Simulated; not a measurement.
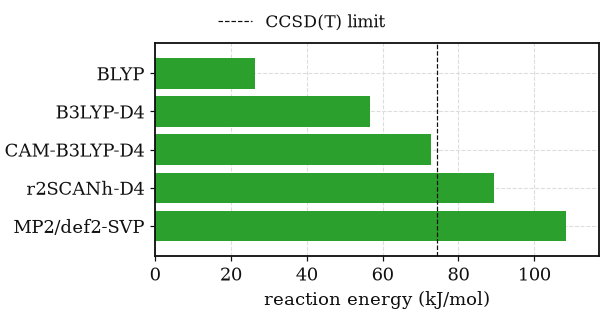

Electronic reaction energy of GeH₃O₂F ([OH][GeH]([OH])[F]) → GeHOF ([OH][Ge][F]) [singlet] + H₂O (O) (SMILES in brackets) at several levels (functionals in def2-TZVPP unless a basis is named), isolated molecules at PBE0-D4 triple-zeta geometries, minima by their frequencies, no zero-point or thermal terms. The line is frozen-core CCSD(T) at the basis limit (MP2 extrapolated from triple and quadruple zeta, plus CCSD(T) less MP2 in a smaller set). No dispersion term is added to BLYP. The distance of MP2/def2-SVP to the limit includes basis error. The limit lies 17.4 kJ/mol from CCSD(T)/def2-TZVPP, so the line itself is uncertain by a part of that.

Q: Which level comes closest to the line (CCSD(T) limit), and which misses most?

A: Closest CAM-B3LYP-D4 (72.6 kJ/mol), against 74.4 kJ/mol; farthest BLYP (26.3 kJ/mol).

Q: Give the values.

A:
```
        level  kJ/mol  less CCSD(T) limit
         BLYP    26.3               −48.2
     B3LYP-D4    56.7               −17.7
 CAM-B3LYP-D4    72.6                −1.8
   r2SCANh-D4    89.5                15.1
 MP2/def2-SVP   108.4                34.0
CCSD(T) limit    74.4                 0.0
```

Caveats: no scalar relativity up to krypton; outer-core shells are correlated without core-valence functions, which makes the correlated values less sure.
